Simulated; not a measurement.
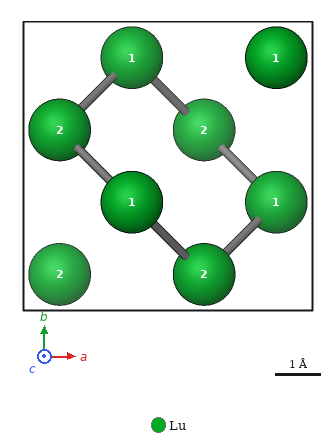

*The structure as given in the input (ball-and-stick view of the cell 4 times as large as that of the calculation, set on its symmetry axes, along the c axis; atoms are numbered from 1 in the order of the input). An atom can appear more than once, as a periodic image.*

Near neighbours in the periodic cell (some may lie outside the picture): Lu has 4 Lu at 2.82 Å.

Geometry relaxation, with input and output: Lu

Lu (Fd-3m, 2 atoms in the cell), computed with DFT, PBEsol, PAW with the program's default frozen-core files, scalar-relativistic, no spin polarisation.

The structure was built on a prototype by a generator; it need not be a known phase. It belongs to a series of runs on one base structure; here: cell relaxed at zero pressure. Figures and captions count atoms from 1; the log counts them from 0 in places.

Input:
```yaml
crystal:
  lattice:
    - [0.0, 3.2529362025, 3.2529362025]
    - [3.2529362025, 0.0, 3.2529362025]
    - [3.2529362025, 3.2529362025, 0.0]
  atoms:
    - { symbol: Lu, position: [-0.125, -0.125, -0.125] }
    - { symbol: Lu, position: [0.125, 0.125, 0.125] }
kpoints:
  mp_grid: { grid: [10, 10, 10] }
scf:
  occupations: { method: fermi_dirac, width: 0.05 }
hamiltonian:
  xc: pbesol
  pseudopotentials: { kind: paw }
output:
  forces: true
  stress: true
relax:
  f_tol: 0.005
  max_steps: 40
  cell: {}
```

Launched with:
```bash
dft run input.yaml --threads 1 --pin off --max-ram 2048MiB --backend cpu --events-out ev --progress --plain --runs-dir out
```

Output:
```
band count auto-derived: 31 (N_el = 50.0; filled up to band 25; 30 by the electrons, moments and atoms)
Engine: dft, x86_64-unknown-linux-gnu
Pseudopotentials: kind: paw
Pseudopotential: Lu, paw, valence charge 25, recommended cutoff 420 eV (normal), Lu.paw
Functional definition: PBEsol
  exchange = pbesol_x
  correlation = pbesol_c
Crystal: 2 atoms, lattice volume = 68.842 Å³
Basis set: ecut = 420 eV, 1363 PW (Γ), exchange–correlation on 64×64×64 points (8 copies of the dense FFT grid, shifted against one another)
Bands: 31, of which v1, the nominal top of the filled ones, is band 25 counted from 1 (24 counted from 0)
Symmetry: 48 space group operations
Space group: Fd-3m (ITA 227), of the structure as read, at distance tolerance 4.1e-5 Å
k-points: 47 of 1000
Non-local potential: Lu, projectors of the file, l = 0: 3, l = 1: 2, l = 2: 2, l = 3: 3
PAW form: soft (Blöchl's): semilocal exchange-correlation on the pseudo side does not see the compensation charge
PAW frozen core: Lu, regenerated for the run's functional, and the local potential with it (the file was generated under x = pbe(κ = 0.804, μ = 0.2195149727645171), c = pbe(β = 0.06672455060314922))
PAW one-centre angular grid: Lu, 590 points (default); XC on 64 Gauss nodes
Initial density: superposition of atomic densities (neutral atoms: chi_scale 0, normalization atom), corrected by the library's trained network
Initial wavefunctions: pseudopotential atomic-orbital guess
Functional: x = pbesol(κ = 0.804, μ = 0.12345679012345678), c = pbesol(β = 0.046)
SCF iter   1: F=—  HF=-29218.542100 eV  |F-HF|=—  |Δ(HF+E_count)|=         —  Δρ=2.57e-3  dr2=4.02e-3  ethr=1.77e-3  ⟨swp⟩=5.6  Hψ=6736  notcnv=0
preconditioner: auto → LDOS  [metal: Δε(μ)=0.036 eV  Ē_g=12.260 eV  σ=0.050 eV  W_gap=0.17  n_scr=14 (ndim 8)  ℏωp=30.4 eV  f_vac=0.025  D(μ)=3.07/eV (n_scr^D=26)  β→1.0]
SCF iter   2: F=—  HF=-29218.538399 eV  |F-HF|=—  |Δ(HF+E_count)|=   3.70e-3  Δρ=1.15e-3  dr2=7.74e-4  ethr=8.05e-6  ⟨swp⟩=3.1  Hψ=4218  notcnv=0
preconditioner: auto → Kerker (q_TF=auto, 2.587 Å⁻¹)  [metal: Δε(μ)=0.035 eV  Ē_g=12.236 eV  σ=0.050 eV  W_gap=0.17  n_scr=14 (ndim 8)  ℏωp=30.4 eV  f_vac=0.007  D(μ)=3.08/eV (n_scr^D=26)  β→0.5]
SCF iter   3: F=—  HF=-29218.537225 eV  |F-HF|=—  |Δ(HF+E_count)|=   1.17e-3  Δρ=9.35e-4  dr2=6.09e-4  ethr=1.55e-6  ⟨swp⟩=3.0  Hψ=3209  notcnv=0
SCF iter   4: F=—  HF=-29218.537188 eV  |F-HF|=—  |Δ(HF+E_count)|=   3.72e-5  Δρ=3.91e-4  dr2=1.39e-4  ethr=1.22e-6  ⟨swp⟩=3.0  Hψ=2354  notcnv=0
SCF iter   5: F=—  HF=-29218.537166 eV  |F-HF|=—  |Δ(HF+E_count)|=   2.21e-5  Δρ=1.03e-4  dr2=1.24e-5  ethr=2.78e-7  ⟨swp⟩=2.0  Hψ=2274  notcnv=0
SCF iter   6: F=—  HF=-29218.537163 eV  |F-HF|=—  |Δ(HF+E_count)|=   2.50e-6  Δρ=3.46e-5  dr2=6.42e-7  ethr=2.48e-8  ⟨swp⟩=2.0  Hψ=2640  notcnv=0
SCF iter   7: F=—  HF=-29218.537164 eV  |F-HF|=—  |Δ(HF+E_count)|=   4.78e-7  Δρ=1.82e-5  dr2=1.02e-7  ethr=1.28e-9  ⟨swp⟩=2.6  Hψ=2866  notcnv=0
SCF iter   8: F=-29218.537163 eV  HF=-29218.537163 eV  |F-HF|=1.82e-9  |Δ(HF+E_count)|=   2.15e-7  Δρ=3.57e-6  dr2=4.57e-9  ethr=2.00e-10  ⟨swp⟩=6.5  Hψ=7587  notcnv=0
SCF 1 converged in 8 iterations: F = -29218.537163 eV  dr2 = 4.57e-9
  greatest PAW one-centre occupation: 0.998 electrons in one spin orbital (limit 2), on the Lu atom at site 1 (counted from 0), in its partial waves of l = 0
relax step   1: F+E_penalty+E_count = -29218.53716329 eV  Δ(F+E_penalty+E_count) = +0.000e0 eV  max|allowed force component| = 1.388e-17 eV/Å  Δτ_max = 0.0000 Å  P = +3.309 GPa  Ω = 68.842 Å³  (8 SCF iters, dr2 threshold 1.00e-7 eV, accepted)
Crystal: 2 atoms, lattice volume = 77.286 Å³
Basis set: ecut = 420 eV, 1459 PW (Γ), exchange–correlation on 64×64×64 points (8 copies of the dense FFT grid, shifted against one another)
Initial density: handed on by an earlier stage of this run
Initial wavefunctions: those handed on with the density
iter 1 solved again at ethr=1.81e-5 eV; its pass at ethr=3.10e-3 eV (dr2=9.06e-3 eV) is discarded
SCF iter   1: F=—  HF=-29218.664648 eV  |F-HF|=—  |Δ(HF+E_count)|=         —  Δρ=4.96e-3  dr2=9.70e-3  ethr=1.81e-5  ⟨swp⟩=3.0  Hψ=14028  notcnv=0
preconditioner: auto → LDOS  [metal: Δε(μ)=0.012 eV  Ē_g=12.287 eV  σ=0.050 eV  W_gap=0.06  n_scr=14 (ndim 8)  ℏωp=28.6 eV  f_vac=0.026  D(μ)=4.18/eV (n_scr^D=50)  β→1.0]
SCF iter   2: F=—  HF=-29218.674653 eV  |F-HF|=—  |Δ(HF+E_count)|=   1.00e-2  Δρ=5.08e-3  dr2=1.45e-2  ethr=1.81e-5  ⟨swp⟩=3.5  Hψ=4533  notcnv=0  recentre
SCF iter   3: F=—  HF=-29218.661870 eV  |F-HF|=—  |Δ(HF+E_count)|=   1.28e-2  Δρ=1.88e-3  dr2=1.61e-3  ethr=1.81e-5  ⟨swp⟩=3.3  Hψ=4824  notcnv=0
SCF iter   4: F=—  HF=-29218.661075 eV  |F-HF|=—  |Δ(HF+E_count)|=   7.95e-4  Δρ=2.91e-4  dr2=1.14e-4  ethr=3.23e-6  ⟨swp⟩=3.3  Hψ=3710  notcnv=0
SCF iter   5: F=—  HF=-29218.661057 eV  |F-HF|=—  |Δ(HF+E_count)|=   1.84e-5  Δρ=7.96e-5  dr2=2.01e-6  ethr=2.27e-7  ⟨swp⟩=3.0  Hψ=2794  notcnv=0
SCF iter   6: F=—  HF=-29218.661057 eV  |F-HF|=—  |Δ(HF+E_count)|=   2.56e-7  Δρ=3.19e-5  dr2=4.13e-7  ethr=4.02e-9  ⟨swp⟩=3.2  Hψ=3566  notcnv=0
SCF iter   7: F=-29218.661057 eV  HF=-29218.661057 eV  |F-HF|=6.58e-8  |Δ(HF+E_count)|=   2.77e-7  Δρ=1.38e-5  dr2=9.72e-8  ethr=4.00e-10  ⟨swp⟩=6.8  Hψ=7635  notcnv=0
SCF 2 converged in 7 iterations: F = -29218.661057 eV  dr2 = 9.72e-8
relax step   2: F+E_penalty+E_count = -29218.66105716 eV  Δ(F+E_penalty+E_count) = -1.239e-1 eV  max|allowed force component| = 5.089e-17 eV/Å  Δτ_max = 0.0000 Å  P = +1.778 GPa  Ω = 77.286 Å³  energy of the carried Pulay correction = -1.823e-3 eV  (7 SCF iters, dr2 threshold 2.00e-7 eV, accepted)
Crystal: 2 atoms, lattice volume = 88.679 Å³
Basis set: ecut = 420 eV, 1759 PW (Γ), exchange–correlation on 64×64×64 points (8 copies of the dense FFT grid, shifted against one another)
iter 1 solved again at ethr=1.35e-5 eV; its pass at ethr=3.10e-3 eV (dr2=6.73e-3 eV) is discarded
SCF iter   1: F=—  HF=-29218.739012 eV  |F-HF|=—  |Δ(HF+E_count)|=         —  Δρ=4.29e-3  dr2=6.92e-3  ethr=1.35e-5  ⟨swp⟩=3.0  Hψ=13633  notcnv=0
preconditioner: auto → LDOS  [metal: Δε(μ)=0.026 eV  Ē_g=6.330 eV  σ=0.050 eV  W_gap=0.13  n_scr=14 (ndim 8)  ℏωp=23.0 eV  f_vac=0.052  D(μ)=4.44/eV (n_scr^D=50)  β→1.0]
SCF iter   2: F=—  HF=-29218.747069 eV  |F-HF|=—  |Δ(HF+E_count)|=   8.06e-3  Δρ=3.90e-3  dr2=9.85e-3  ethr=1.35e-5  ⟨swp⟩=3.0  Hψ=4368  notcnv=0  recentre
SCF iter   3: F=—  HF=-29218.737280 eV  |F-HF|=—  |Δ(HF+E_count)|=   9.79e-3  Δρ=1.67e-3  dr2=1.17e-3  ethr=1.35e-5  ⟨swp⟩=3.0  Hψ=4693  notcnv=0
SCF iter   4: F=—  HF=-29218.736811 eV  |F-HF|=—  |Δ(HF+E_count)|=   4.69e-4  Δρ=3.01e-4  dr2=6.69e-5  ethr=2.34e-6  ⟨swp⟩=3.0  Hψ=3447  notcnv=0
SCF iter   5: F=—  HF=-29218.736828 eV  |F-HF|=—  |Δ(HF+E_count)|=   1.71e-5  Δρ=7.81e-5  dr2=1.49e-6  ethr=1.34e-7  ⟨swp⟩=3.0  Hψ=2637  notcnv=0
SCF iter   6: F=—  HF=-29218.736829 eV  |F-HF|=—  |Δ(HF+E_count)|=   9.93e-7  Δρ=2.95e-5  dr2=2.23e-7  ethr=4.00e-10  ⟨swp⟩=6.8  Hψ=7826  notcnv=0
SCF iter   7: F=-29218.736829 eV  HF=-29218.736829 eV  |F-HF|=8.36e-9  |Δ(HF+E_count)|=   3.13e-7  Δρ=9.60e-6  dr2=1.63e-8  ethr=4.00e-10  ⟨swp⟩=6.0  Hψ=7269  notcnv=0
SCF 3 converged in 7 iterations: F = -29218.736829 eV  dr2 = 1.63e-8
relax step   3: F+E_penalty+E_count = -29218.73682895 eV  Δ(F+E_penalty+E_count) = -7.577e-2 eV  max|allowed force component| = 1.619e-17 eV/Å  Δτ_max = 0.0000 Å  P = +0.333 GPa  Ω = 88.679 Å³  energy of the carried Pulay correction = -3.975e-3 eV  (7 SCF iters, dr2 threshold 2.00e-7 eV, accepted)
Crystal: 2 atoms, lattice volume = 91.790 Å³
Basis set: ecut = 420 eV, 1807 PW (Γ), exchange–correlation on 64×64×64 points (8 copies of the dense FFT grid, shifted against one another)
iter 1 solved again at ethr=4.44e-7 eV; its pass at ethr=3.10e-3 eV (dr2=2.22e-4 eV) is discarded
SCF iter   1: F=—  HF=-29218.739216 eV  |F-HF|=—  |Δ(HF+E_count)|=         —  Δρ=8.28e-4  dr2=2.43e-4  ethr=4.44e-7  ⟨swp⟩=4.0  Hψ=12336  notcnv=0
preconditioner: auto → LDOS  [metal: Δε(μ)=0.015 eV  Ē_g=6.250 eV  σ=0.050 eV  W_gap=0.08  n_scr=14 (ndim 8)  ℏωp=22.6 eV  f_vac=0.062  D(μ)=4.75/eV (n_scr^D=58)  β→1.0]
SCF iter   2: F=—  HF=-29218.739462 eV  |F-HF|=—  |Δ(HF+E_count)|=   2.46e-4  Δρ=6.63e-4  dr2=2.94e-4  ethr=4.44e-7  ⟨swp⟩=3.0  Hψ=3883  notcnv=0  recentre
SCF iter   3: F=—  HF=-29218.739168 eV  |F-HF|=—  |Δ(HF+E_count)|=   2.94e-4  Δρ=3.37e-4  dr2=4.49e-5  ethr=4.44e-7  ⟨swp⟩=3.0  Hψ=3663  notcnv=0
SCF iter   4: F=—  HF=-29218.739141 eV  |F-HF|=—  |Δ(HF+E_count)|=   2.71e-5  Δρ=7.11e-5  dr2=2.59e-6  ethr=8.98e-8  ⟨swp⟩=3.0  Hψ=3662  notcnv=0
SCF iter   5: F=-29218.739142 eV  HF=-29218.739142 eV  |F-HF|=8.63e-8  |Δ(HF+E_count)|=   1.24e-6  Δρ=2.51e-5  dr2=1.71e-7  ethr=4.00e-10  ⟨swp⟩=5.1  Hψ=9569  notcnv=0
SCF 4 converged in 5 iterations: F = -29218.739142 eV  dr2 = 1.71e-7
relax step   4: F+E_penalty+E_count = -29218.73914243 eV  Δ(F+E_penalty+E_count) = -2.313e-3 eV  max|allowed force component| = 1.272e-17 eV/Å  Δτ_max = 0.0000 Å  P = -0.037 GPa  Ω = 91.790 Å³  energy of the carried Pulay correction = -4.510e-3 eV  (5 SCF iters, dr2 threshold 2.00e-7 eV, accepted)
Basis set: ecut = 420 eV, 1807 PW (Γ), exchange–correlation on 72×72×72 points (8 copies of the dense FFT grid, shifted against one another)
Initial wavefunctions: pseudopotential atomic-orbital guess (no wavefunctions were taken with the density)
iter 1 solved again at ethr=1.04e-7 eV; its pass at ethr=3.10e-3 eV (dr2=5.22e-5 eV) is discarded
SCF iter   1: F=—  HF=-29218.746016 eV  |F-HF|=—  |Δ(HF+E_count)|=         —  Δρ=4.85e-4  dr2=2.56e-5  ethr=1.04e-7  ⟨swp⟩=6.0  Hψ=12886  notcnv=0
preconditioner: auto → LDOS  [metal: Δε(μ)=0.015 eV  Ē_g=6.234 eV  σ=0.050 eV  W_gap=0.08  n_scr=14 (ndim 8)  ℏωp=22.6 eV  f_vac=0.062  D(μ)=4.76/eV (n_scr^D=58)  β→1.0]
SCF iter   2: F=—  HF=-29218.746067 eV  |F-HF|=—  |Δ(HF+E_count)|=   5.13e-5  Δρ=3.22e-4  dr2=6.04e-5  ethr=5.12e-8  ⟨swp⟩=4.3  Hψ=4063  notcnv=0
SCF iter   3: F=—  HF=-29218.745939 eV  |F-HF|=—  |Δ(HF+E_count)|=   1.29e-4  Δρ=8.43e-5  dr2=5.11e-6  ethr=5.12e-8  ⟨swp⟩=3.6  Hψ=3964  notcnv=0
SCF iter   4: F=—  HF=-29218.745939 eV  |F-HF|=—  |Δ(HF+E_count)|=   1.56e-7  Δρ=1.05e-5  dr2=4.31e-8  ethr=1.02e-8  ⟨swp⟩=3.3  Hψ=3460  notcnv=0
SCF iter   5: F=—  HF=-29218.745937 eV  |F-HF|=—  |Δ(HF+E_count)|=   1.54e-6  Δρ=2.74e-6  dr2=3.06e-9  ethr=8.61e-11  ⟨swp⟩=3.0  Hψ=3647  notcnv=0
SCF iter   6: F=—  HF=-29218.745937 eV  |F-HF|=—  |Δ(HF+E_count)|=   2.23e-9  Δρ=6.36e-7  dr2=1.62e-10  ethr=6.12e-12  ⟨swp⟩=2.1  Hψ=2642  notcnv=0
SCF iter   7: F=-29218.745937 eV  HF=-29218.745937 eV  |F-HF|=0.00e0  |Δ(HF+E_count)|=  8.37e-11  Δρ=6.35e-8  dr2=3.97e-12  ethr=1.00e-12  ⟨swp⟩=8.8  Hψ=10518  notcnv=0
SCF 5 converged in 7 iterations: F = -29218.745937 eV  dr2 = 3.97e-12
relax step   5: F+E_penalty+E_count = -29218.74593722 eV  Δ(F+E_penalty+E_count) = -6.795e-3 eV  max|allowed force component| = 1.503e-17 eV/Å  Δτ_max = 0.0000 Å  P = +0.002 GPa  Ω = 91.790 Å³  stress off target by 1.88e-3 GPa  SCF on the basis re-selected at this cell (its energy is not comparable with the rows above)  (7 SCF iters)
```

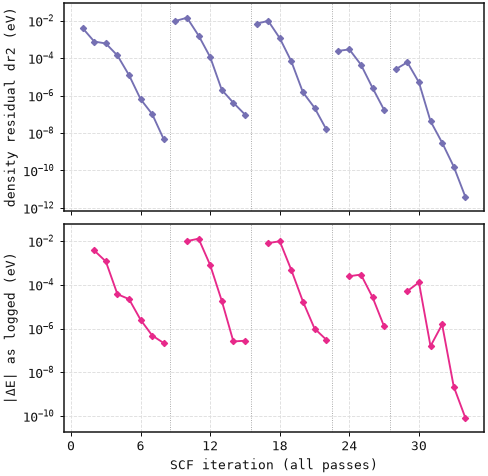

*Convergence of the self-consistent field: density residual dr2 and size of the energy change against the SCF iteration. The dotted lines part the SCF passes of the relaxation: geometry steps, rejected trials and re-solves on a re-selected basis.*

The 5 passes take 5 to 8 iterations each, 34 in all.

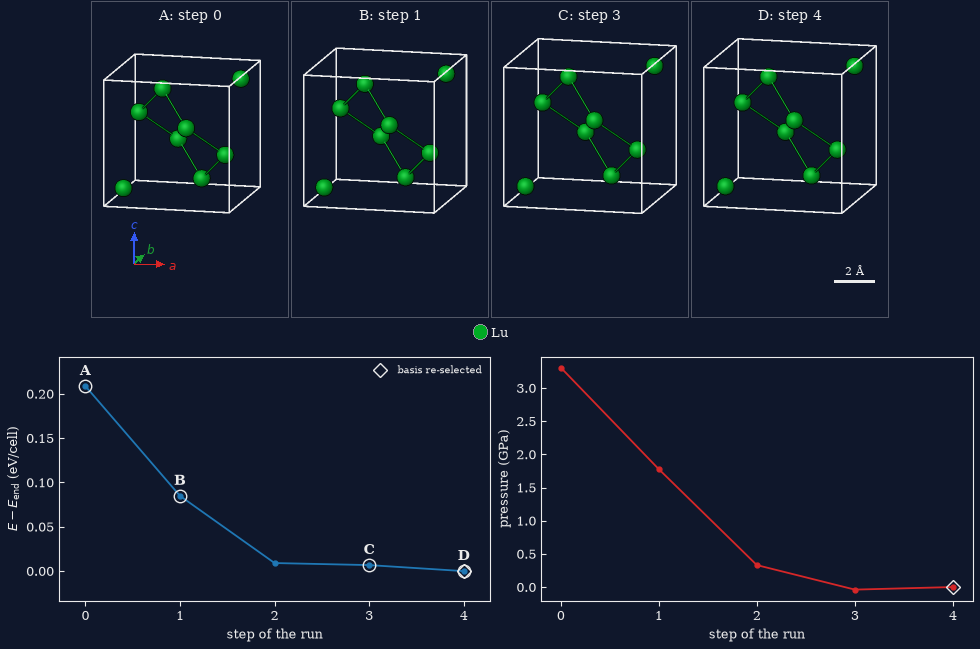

*Frames of the relaxation (ball-and-stick view of the cell 4 times as large as that of the calculation, set on its symmetry axes, seen slightly off an axis) above the curves, on which the letters mark them (the first geometry is step 0 here and step 1 in the log).*

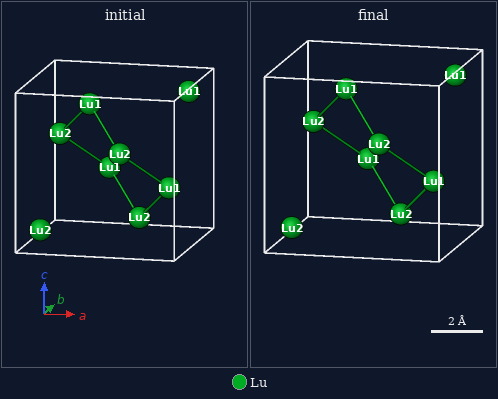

*Before (left) and after (right) the relaxation, at one scale (ball-and-stick view of the cell 4 times as large as that of the calculation, set on its symmetry axes, seen slightly off an axis).*

Over 3 geometry steps the energy falls by 0.202 eV per cell of the calculation. All forces vanish by symmetry, so only the cell relaxes. Pressure: 3.31 GPa at the start and 0.00 GPa at the end. No atom moves by more than 0.005 Å relative to the cell. Cell: a = b = c 6.506 → 7.161 Å (+10.1 %). Volume +33.3 %. Distances before and after: Lu1–Lu2 2.817 → 3.101 Å. The space group stays Fd-3m (No. 227). A last SCF at the same geometry on a re-selected plane-wave basis shifts the energy by −6.8 meV per cell of the calculation. (Atoms are counted from 1 in the order of the input.)

```
basis re-selected at this cell: Δ(F+E_penalty+E_count) = -6.795e-3 eV, ΔP = +0.039 GPa vs the last step (what re-selecting the basis moved, of the pressure what is left beyond the Pulay correction that the steps carried, after the strain that the cell walked since its last selection, with what the two solves' SCF thresholds leave and, on support functions, any second-order correction that the steps lacked; it is no measure of the basis error at this ecutwfc). The dense FFT grid was sized anew with the basis: this SCF ran on 36×36×36 points, the steps before it on 32×32×32, so part of this shift can come from that change (see relax.cell in the input reference). This SCF's stress stands 1.88e-3 GPa from its target on what of the cell is left free (relax.cell.stress_tol is 5.00e-2 GPa) and its largest allowed force component is 1.50e-17 eV/Å (relax.f_tol is 5.00e-3 eV/Å): within both
SCF converged after 7 iterations
Free energy (F): -29218.745937 eV
Harris-Foulkes:  -29218.745937 eV  (|F-HF|=0.00e0)
Internal energy: -29218.707105 eV  (E = F + TS)
E sigma→0 (E₀):  -29218.726521 eV
Entropy (-TS):   -0.038832 eV (-19.416 meV/atom)
Fermi energy:    7.427650 eV
--- Per-component energies (eV) ---
  E_band       = -356.680774
  E_kinetic    = 829.523471
  E_local      = -16477.278567  (includes V_loc(G=0)·N_el)
  E_nonlocal   = 1170.672757
  E_hartree    = 6966.664054
  E_xc         = -426.822100
  E_vxc        = -506.952299  (∫ρ·V_xc dr)
  E_paw        = -14513.504243  (= ΣΔE_a)
  E_vpaw       = 694.025880  (= ΣTr[D̂ρ^β])
  E_aug_tail   = 0.000066  (compensation charges beyond the density's cutoff)
  E_ewald      = -6770.346878
  E_core_change = 2.384335  (= ΣΔE_core)
  E_smearing   = -0.038832  (= −TS)
  E_closure    = 0.000000  (closes the sum)
  Σ components = -29218.745937   (vs F -29218.745937, Δ=0.00e0)
--- Forces (eV/Å), atoms counted from 1 ---
  atom   1  Lu     0.00000000     0.00000000    -0.00000000
  atom   2  Lu     0.00000000    -0.00000000    -0.00000000
  max |Σ_I F_I| component: 1.85e-17 eV/Å
--- Stress (GPa, compression-positive) ---
        0.001880      -0.000000       0.000000
       -0.000000       0.001880       0.000000
        0.000000       0.000000       0.001880
  P = ⅓ Tr σ = 0.0019 GPa (0.019 kbar)
--- Relaxed structure (4 steps of the walk, 4 accepted, 1 SCFs on fresh bases) ---
  F+E_penalty+E_count = -29218.74593722 eV   max|allowed force component| = 1.503e-17 eV/Å   (the final SCF, on the basis selected at the relaxed cell)
  cell:  # Å, volume = 91.7899 Å³
    - [-1.426704169210765e-33, 3.5803179427077367, 3.5803179427077376]
    - [3.5803179427077367, -3.7673906968221763e-33, 3.5803179427077376]
    - [3.5803179427077367, 3.5803179427077367, -1.7292418836639406e-33]
  atoms:
    - { symbol: Lu, position: [-0.125, -0.125, -0.125] }
    - { symbol: Lu, position: [0.125, 0.125, 0.125] }
```

Trajectory as extended XYZ (Å, eV, eV/Å), 5 frames, from step=1 to step=5:
```
2
Lattice="0.0000 3.2529 3.2529 3.2529 0.0000 3.2529 3.2529 3.2529 0.0000" Properties=species:S:1:pos:R:3:forces:R:3 step=1 energy=-29218.53716 pressure_GPa=3.31
Lu   -0.8132   -0.8132   -0.8132    0.0000   0.0000   0.0000
Lu    0.8132    0.8132    0.8132    0.0000   0.0000   0.0000
2
Lattice="0.0000 3.3808 3.3808 3.3808 0.0000 3.3808 3.3808 3.3808 0.0000" Properties=species:S:1:pos:R:3:forces:R:3 step=2 energy=-29218.66106 pressure_GPa=1.78
Lu   -0.8452   -0.8452   -0.8452    0.0000   0.0000   0.0000
Lu    0.8452    0.8452    0.8452    0.0000   0.0000   0.0000
2
Lattice="0.0000 3.5394 3.5394 3.5394 0.0000 3.5394 3.5394 3.5394 0.0000" Properties=species:S:1:pos:R:3:forces:R:3 step=3 energy=-29218.73683 pressure_GPa=0.33
Lu   -0.8849   -0.8849   -0.8849    0.0000   0.0000   0.0000
Lu    0.8849    0.8849    0.8849    0.0000   0.0000   0.0000
2
Lattice="0.0000 3.5803 3.5803 3.5803 0.0000 3.5803 3.5803 3.5803 0.0000" Properties=species:S:1:pos:R:3:forces:R:3 step=4 energy=-29218.73914 pressure_GPa=-0.04
Lu   -0.8951   -0.8951   -0.8951    0.0000   0.0000   0.0000
Lu    0.8951    0.8951    0.8951    0.0000   0.0000   0.0000
2
Lattice="0.0000 3.5803 3.5803 3.5803 0.0000 3.5803 3.5803 3.5803 0.0000" Properties=species:S:1:pos:R:3:forces:R:3 step=5 energy=-29218.74594 pressure_GPa=0.00
Lu   -0.8951   -0.8951   -0.8951    0.0000   0.0000   0.0000
Lu    0.8951    0.8951    0.8951    0.0000   0.0000   0.0000
```

Summary:

| quantity | value |
| --- | --- |
| outcome | converged |
| space group (tolerance 0.01 Å) | Fd-3m (227) |
| electrons treated | 50 |
| free energy | −29218.7459 eV |
| Fermi energy | 7.428 eV |
| pressure | 0.00 GPa |
| final volume | 91.79 Å³ |
| largest force (length of the vector) at the end | under 0.001 eV/Å |
| final cell | a = 5.063 Å, b = 5.063 Å, c = 5.063 Å, α = 60.00°, β = 60.00°, γ = 60.00° |
| hardware | 1 thread of Intel Xeon (Sapphire Rapids), 32 GiB of memory available, shared host |
| wall time | 23 s |
| peak memory | 0.49 GiB |
